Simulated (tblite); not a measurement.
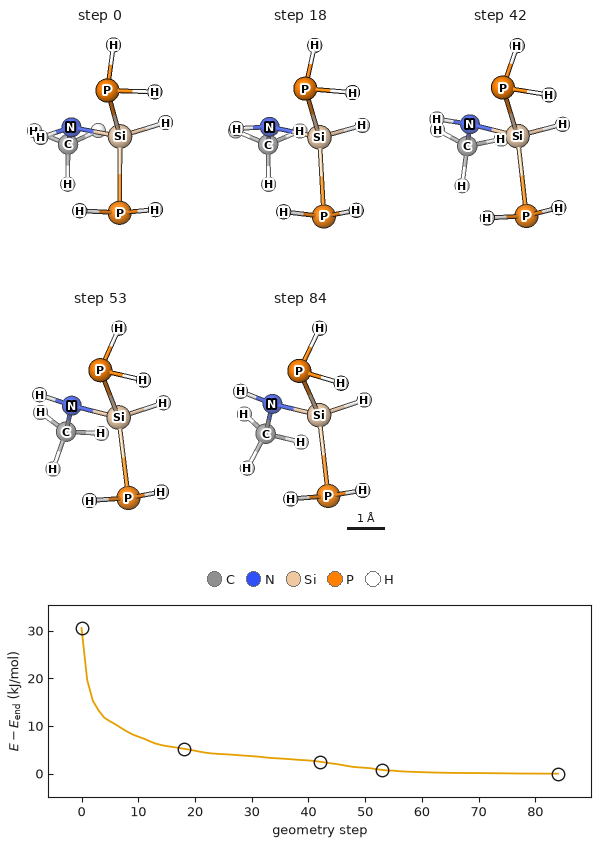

Frames of a relaxation of CH$_{9}$NP$_{2}$Si, marked on the history of the run. Style: ball-and-stick. Shown from a free direction.

Method: GFN2-xTB geometry optimisation, gas phase in tblite. 

Describe the path.

The energy falls by 30.6 kJ/mol in 84 geometry steps. The largest moves after the best rigid fit, 0.84 Å, are those of H atoms. Largest moves by element: H 0.84 Å, P 0.33 Å, N 0.21 Å, C 0.21 Å, Si 0.12 Å. Near-neighbour distances that change, for instance: P–Si 2.186 → 2.270 Å, P–Si 2.201 → 2.253 Å, H–P 1.415 → 1.381 Å, N–Si 1.688 → 1.719 Å. Bond angles that change, for instance: Si–N–H 109.3° → 118.4°, P–Si–H 112.6° → 105.3°, P–Si–P 108.7° → 114.2°. Among other motions, groups turn about N–Si by about 35°. From step 0 to 18: an H atom moves most (0.28 Å), energy −25.3 kJ/mol. From step 18 to 42: an H atom moves most (0.27 Å), energy −2.73 kJ/mol. From step 42 to 53: an H atom moves most (0.31 Å), energy −1.73 kJ/mol. From step 53 to 84: an H atom moves most (0.26 Å), energy −0.79 kJ/mol.

```
step  E − E(0), kJ/mol
   0              0.00
   1            -10.90
   2            -15.28
   3            -17.29
   4            -18.81
   5            -19.57
   6            -20.23
   7            -20.99
   8            -21.72
   9            -22.34
  10            -22.80
  14            -24.55
  18            -25.34
  22            -26.20
  26            -26.55
  29            -26.82
  33            -27.23
  37            -27.56
  41            -27.91
  45            -28.56
  49            -29.26
  53            -29.79
  57            -30.12
  61            -30.30
  65            -30.41
  68            -30.44
  72            -30.48
  76            -30.53
  80            -30.56
  84            -30.58
```

The GFN2-xTB geometry optimisation behind this (14 atoms in its input) took 2.3 s (wall time) on one thread of Intel Xeon at 2.5 GHz, with a peak memory of 0.18 GiB. The host was shared with other jobs, which can slow a run.
